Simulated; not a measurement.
WSe2 (2H monolayer), computed twice by G0W0.

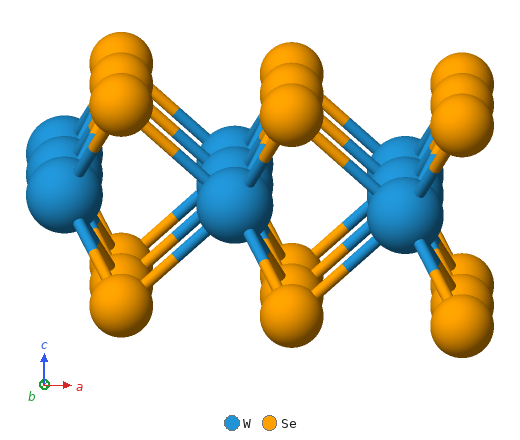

The structure (tungsten blue, selenium orange). 3×3×1 cells are drawn.

The cell holds 3 atoms: 1 W and 2 Se. Cell: a = 3.285 Å, b = 3.285 Å, c = 29.900 Å, α = 90.0°, β = 90.0°, γ = 120.0°. Vacuum lies along c.

```
W Se
1.0
     3.28499    0.00000    0.00000
    -1.64249    2.84488    0.00000
     0.00000    0.00000   29.90000
W Se
1 2
Direct
  0.33333 0.66667 0.50000
  0.66667 0.33333 0.55635
  0.66667 0.33333 0.44365
```

The structure was relaxed with PBE-D3(BJ). The runs that relaxed it are not among those shown. Spin-orbit coupling is left out unless a run names it. PAW set soft_2, made with PBE.

The first (start PBE, 9×9×1 mesh, 541 empty bands, screening to 90 eV; 1 × NVIDIA H100 80GB HBM3 (shared by 6 runs) with 3 threads of AMD EPYC 7R13 (Zen 3), shared host) gave, on its mesh: starting gap 1.67 eV, G0W0 gap 2.41 eV, mean of 1 + 4πα/V (set by the cell height) 3.02, 1.9 min.

Question: The second changes empty bands from 541 to 224 and screening cutoff (eV) from 90.0 to 50. What does it give?

It gave: starting gap 1.67 eV, G0W0 gap 2.38 eV, mean of 1 + 4πα/V (set by the cell height) 3.08, 28 s. The G0W0 gap moves by −0.03 eV, +0.00 eV from the start and −0.03 eV from the correction.

Limits: not at the basis limit; coarse mesh for a sheet; no spin-orbit coupling.

[Paths, hosts, dates, memory and timing lines, banners, echoed tables and standing remarks are left out of the program output.]

[Logs are printed without paths, hosts, clocks, repeated set-up lines and the standing remarks that a program may print on its own settings, such as how far it seeks lower states.]

[Runs of the session that timed out or met a known fault of the program may be left out.]

[Cells called generated may have been cut or substituted from an entry of the Crystallography Open Database or the Materials Project.]

[Hosts, paths, dates, database ids (printed as entryN), source tags and the programs' standing remarks are cut or masked in the printed files.]
